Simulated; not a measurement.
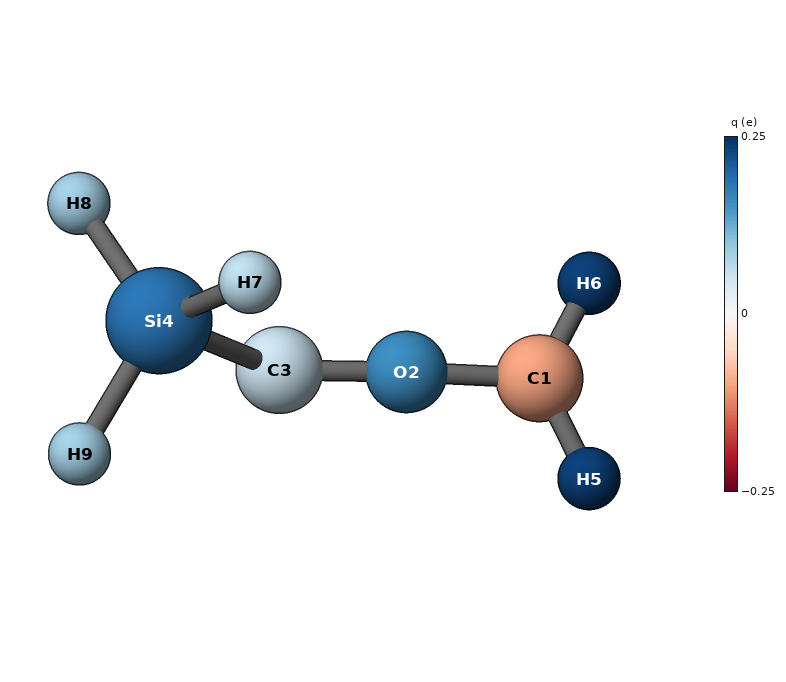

Atoms are coloured by their Mulliken charges. The species has charge +1 and is a spin singlet. The geometry was computed by an optimisation with PBE0-D4/def2-TZVP. No frequency run is at hand to confirm it as a minimum. Level of theory: RKS PBE0-D4/def2-TZVP.

List the Mulliken charges.

```
atom  value (e)
  C1      −0.10
  O2       0.16
  C3       0.06
 Si4       0.18
  H5       0.23
  H6       0.23
  H7       0.07
  H8       0.09
  H9       0.09
```

Mulliken values depend strongly on the basis set and can even reverse the polarity of a bond.

Cost: the PBE0-D4/def2-TZVP run behind this (9 atoms in its input) needed 1.8 min of wall time on 2 threads of Intel Xeon. The host was shared, so the time is rough. The program was a development build.
